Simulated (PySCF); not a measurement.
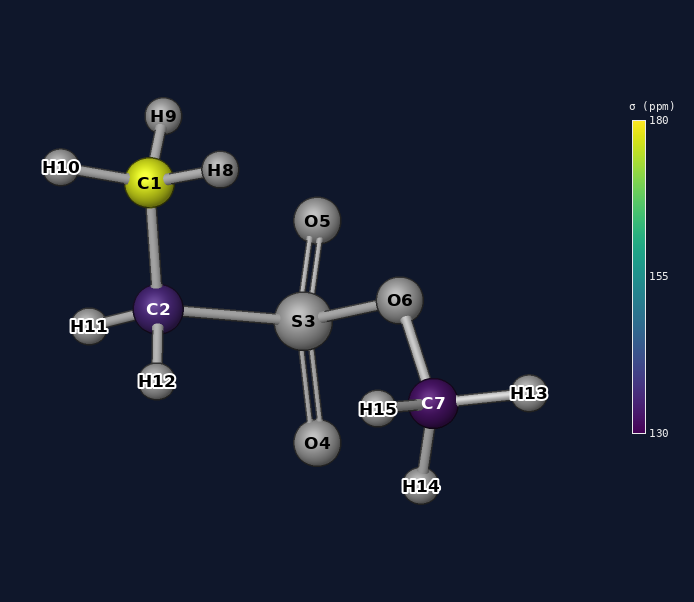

Atoms are coloured by their isotropic NMR shieldings (C only, the others grey). The geometry was computed by an optimisation with GFN2-xTB. No frequency run is at hand to confirm it as a minimum. Method: GIAO PBE0/pcSseg-1 NMR shielding, non-relativistic, gas phase (PySCF 2.14.0).

List the isotropic NMR shieldings of the C atoms.

| atom | σ (ppm) |
| --- | --- |
| C1 | 176.7 |
| C2 | 135.3 |
| C7 | 132.4 |

The PBE0/pcSseg-1 NMR shielding run behind this (15 atoms in its input) took 18 s of wall time on one thread (processor not recorded).
